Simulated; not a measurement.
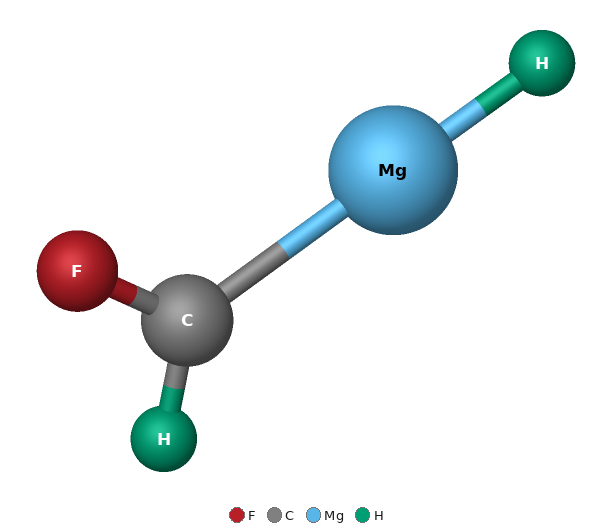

Simulated data, not a measurement (program: the program).

Ball-and-stick drawing of a structure.

The species has charge +1 and is a spin singlet.

Question: Give the formula.

Answer: CH₂FMg⁺, 5 atoms: 1 carbon, 2 hydrogen, 1 fluorine and 1 magnesium.

Question: How many bonds of each kind are drawn?

Answer: 1 C–F, 1 Mg–H, 1 C–Mg, 1 C–H. Sticks follow a distance rule.

Run time: the run behind this (5 atoms in its input) needed 11 s of wall time on 2 threads of Intel Xeon Platinum 8259CL. The host was shared, and the program was a development build.
